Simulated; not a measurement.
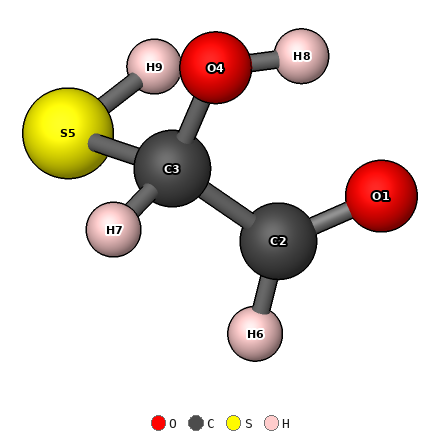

The system is C₂H₄O₂S, SMILES O=CC(O)S; the picture shows the reference structure. The first coordinate is: bond length C2–C3; the second: dihedral O1–C2–C3–O4. Nothing is relaxed (all other coordinates rigid). The grid has 11 × 10 points. Points are written as (first, second). Energies: kJ/mol, counted from the lowest grid point. Energies and slopes of some neighbouring points disagree (a jump in structure or state, or too coarse a mesh). The calculation used RKS PBE0-D4/def2-SVP.

Its coordinates:

```xyz
9

O    -1.4579   -0.4389    0.9775
C    -0.4879    0.2719    0.8942
C     0.6583   -0.1174   -0.0099
O     0.5477   -1.4148   -0.4128
S     0.6118    1.1548   -1.3591
H    -0.4097    1.2524    1.4161
H     1.6297    0.0829    0.4754
H    -0.3734   -1.6657   -0.2166
H    -0.6302    0.8287   -1.7817
```

Range: bond length C2–C3 from 1.299 to 2.115 Å; dihedral O1–C2–C3–O4 from −180 to 144°.

**Predict the map.**

The lowest grid point is at (1.544 Å, 0°). Some other grid points that lie below all their computed neighbours, which need not make them true minima: (1.544 Å, 144°) (40 kJ/mol higher). The highest grid point, (2.115 Å, 108°), lies 209 kJ/mol above the lowest.

| dihedral O1–C2–C3–O4 ↓, bond length C2–C3 → | 1.299 | 1.381 | 1.463 | 1.544 | 1.626 | 1.707 | 1.789 | 1.871 | 1.952 | 2.034 | 2.115 |
| --- | --- | --- | --- | --- | --- | --- | --- | --- | --- | --- | --- |
| 144 | 136 | 71 | 43 | 40 | 51 | 71 | 97 | 124 | 152 | 181 | 208 |
| 108 | 137 | 73 | 45 | 42 | 53 | 73 | 98 | 126 | 154 | 182 | 209 |
| 72 | 162 | 92 | 59 | 51 | 59 | 76 | 99 | 125 | 152 | 179 | 205 |
| 36 | 147 | 76 | 43 | 35 | 43 | 61 | 84 | 111 | 139 | 167 | 194 |
| 0 | 96 | 30 | 3 | 0 | 13 | 35 | 62 | 92 | 123 | 153 | 183 |
| −36 | 103 | 38 | 10 | 7 | 19 | 41 | 68 | 98 | 128 | 158 | 187 |
| −72 | 155 | 83 | 50 | 42 | 49 | 67 | 90 | 116 | 143 | 171 | 197 |
| −108 | 191 | 113 | 74 | 62 | 65 | 79 | 100 | 124 | 149 | 175 | 200 |
| −144 | 185 | 109 | 72 | 60 | 64 | 79 | 100 | 124 | 150 | 176 | 202 |
| −180 | 162 | 91 | 58 | 50 | 58 | 76 | 99 | 125 | 152 | 179 | 205 |

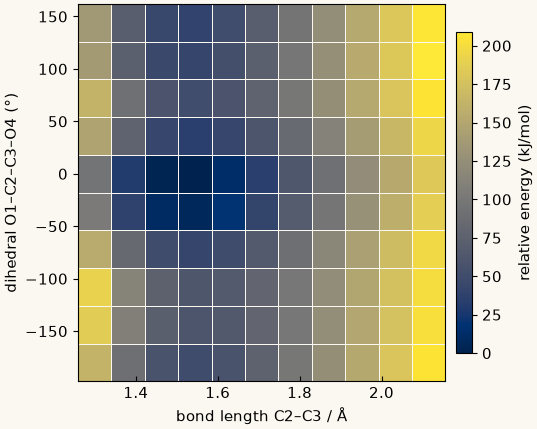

Drawn: one coloured cell a grid point.

Each point was launched as `dft run input.yaml --threads 1 --pin off --max-ram 2560MiB --backend cpu --events-out ev --progress --plain --runs-dir out`. Time for the 110 points that were run: 10 min on 1 thread of Arm Neoverse V2, on a shared host.
